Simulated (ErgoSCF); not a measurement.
# One shape, several levels: AlCl2 (SMILES [Cl][Al][Cl])

We compute a comparison of 5 runs (UHF/STO-3G, UHF/def2-SVP, UPBE/STO-3G, UPBE/def2-SVP, UPBE0/def2-SVP) of AlCl2. 

The results are computed with ErgoSCF 3.8.

1 further run of the same task is left out (it didn't finish).

## 1. Starting point

AlCl2: 3 atoms, total charge 0, spin state doublet. As SMILES, `[Cl][Al][Cl]`. Geometry: relaxed at PBE0-D4/def2-TZVP.

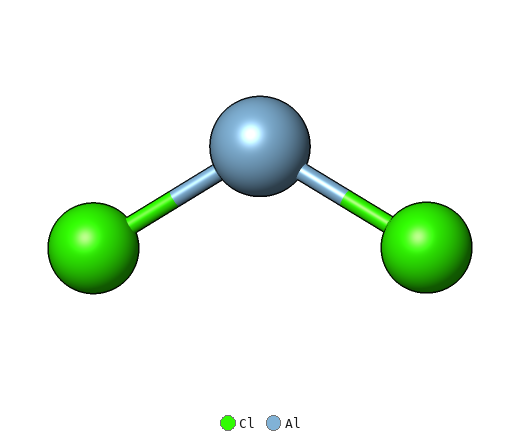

Viewed from a chosen angle; chlorine green, aluminium light blue.

## 2. A single-point energy at UHF/STO-3G (run 1)

File mol.xyz:

```xyz
3

Cl     1.374800     0.868300     0.838700
Al    -0.432100     0.520700    -0.177200
Cl    -0.953600    -1.453800    -0.674700
```

File ergo.in:

```
# single point, AlCl2
set_nthreads(1)
molecule "mol.xyz"
scf.max_number_of_iterations = 120
scf.use_diagonalization = 1
charge = 0
spin_polarization = 1
scf.output_mulliken_pop = 1
tmpdir = "."
basis = "STO-3G"
run "HF"
```

The basis set STO-3G is read from a file made from the Basis Set Exchange's data (not shown).

Command:

```bash
$ ergo < ergo.in
```

The log of the run:

```text
[...]
INSC SCF_general constructor, number of basis functions: 27
[...]
INSC Energy   1 =      -1117.16236049524
[...]
INDE E_LUMO =          0.15459446279
[...]
INSC Energy  12 =      -1148.31165493511  ( diff     -0.000000000003638 )
[...]
RESC CONVERGED after  12 iterations.
RESC FINAL ENERGY:      -1148.31165493511
RESC FINAL <S2> =          0.75364947437
[...]
INSC SCF: dipole_moment_x [atomic units] =      -0.98251104
INSC SCF: dipole_moment_y [atomic units] =       1.24366612
INSC SCF: dipole_moment_z [atomic units] =      -0.39623164
[...]
```

It took 1.8 s on 1 thread of Intel Xeon Platinum 8488C (Sapphire Rapids), shared host; peak memory 0.27 GiB.

## 3. A single-point energy at UHF/def2-SVP (run 2)

File run.inp:

```
set_nthreads("env")
molecule_inline Angstrom
Cl       1.374800       0.868300       0.838700
Al      -0.432100       0.520700      -0.177200
Cl      -0.953600      -1.453800      -0.674700
EOF
tmpdir = "."
scf.use_diagonalization = 1
basis = "def2-SVP"
scf.max_number_of_iterations = 120
spin_polarization = 1
scf.output_mulliken_pop = 1
run "HF"
```

The basis set def2-SVP is read from a file made from the Basis Set Exchange's data (not shown).

Command:

```bash
$ ergo run.inp
```

The log of the run:

```text
[...]
INSC SCF_general constructor, number of basis functions: 54
[...]
INSC Energy   1 =       -722.62259528376
[...]
INDE E_LUMO =          0.00578476607
[...]
INSC Energy  15 =      -1160.66970781332  ( diff     -0.000000000004547 )
[...]
RESC CONVERGED after  15 iterations.
RESC FINAL ENERGY:      -1160.66970781332
RESC FINAL <S2> =          0.75311412187
[...]
INSC SCF: dipole_moment_x [atomic units] =      -0.45983169
INSC SCF: dipole_moment_y [atomic units] =       0.58219996
INSC SCF: dipole_moment_z [atomic units] =      -0.18542745
[...]
```

Run time: 11 s. Hardware: 1 thread of Intel Xeon Platinum 8488C (Sapphire Rapids), shared host; peak memory 0.27 GiB.

Runs 3 to 4 aren't shown in full; the table further down has their settings and results.

## 4. The energy at UPBE0/def2-SVP (run 5)

File job.ego:

```
set_nthreads(1)
molecule_inline Angstrom
Cl       1.374800       0.868300       0.838700
Al      -0.432100       0.520700      -0.177200
Cl      -0.953600      -1.453800      -0.674700
EOF
XC.sparse_mode = 0
scf.output_mulliken_pop = 1
XC.radint = 1e-11
charge = 0
scf.use_diagonalization = 1
scf.max_number_of_iterations = 120
tmpdir = "."
spin_polarization = 1
basis = "def2-SVP"
XC.angint = 41
run "PBE0"
```

The basis set def2-SVP is read from a file made from the Basis Set Exchange's data (not shown).

Command:

```bash
$ ergo < job.ego
```

The log of the run:

```text
[...]
INDF Weighted mixed functional:
[...]
INSC Energy   1 =       -733.20238995851
[...]
INDE E_LUMO =         -0.11990928887
[...]
INSC Energy  17 =      -1162.14642744171  ( diff     -0.000000000002274 )
[...]
RESC CONVERGED after  17 iterations.
RESC FINAL ENERGY:      -1162.14642744171
RESC FINAL <S2> =          0.75178605042
[...]
INSC SCF: dipole_moment_x [atomic units] =      -0.36239714
INSC SCF: dipole_moment_y [atomic units] =       0.45886151
INSC SCF: dipole_moment_z [atomic units] =      -0.14613384
[...]
```

It took 17 s on 1 thread of Intel Xeon Platinum 8488C (Sapphire Rapids), shared host; peak memory 0.27 GiB.

## 5. Overview of the runs

```csv
run,level,integration grid,radint,energy (Eh),dipole moment (D),⟨S²⟩,wall time
1,UHF/STO-3G,–,–,-1148.311655,4.15,0.754,1.8 s
2,UHF/def2-SVP,–,–,-1160.669708,1.94,0.753,11 s
3,UPBE/STO-3G,Turbo,1e-11,-1149.430483,3.32,0.752,2.7 s
4,UPBE/def2-SVP,Turbo,1e-11,-1162.045418,1.27,0.752,8.7 s
5,UPBE0/def2-SVP,Turbo,1e-11,-1162.146427,1.53,0.752,17 s
```

## 6. Outcome

```
            quantity           value
 run 5: total energy  -1162.14643 Eh
run 5: dipole moment          1.53 D
         run 5: ⟨S²⟩           0.752
```

**Reading.** The dipole moment (its size) runs from 1.27 D (UPBE/def2-SVP) to 4.15 D (UHF/STO-3G). The two ends differ in method and basis. Totals of different functionals can't be ranked against each other. In runs 1, 3 the basis is minimal, so the values are rough. All runs together took 41 s, the longest 17 s.
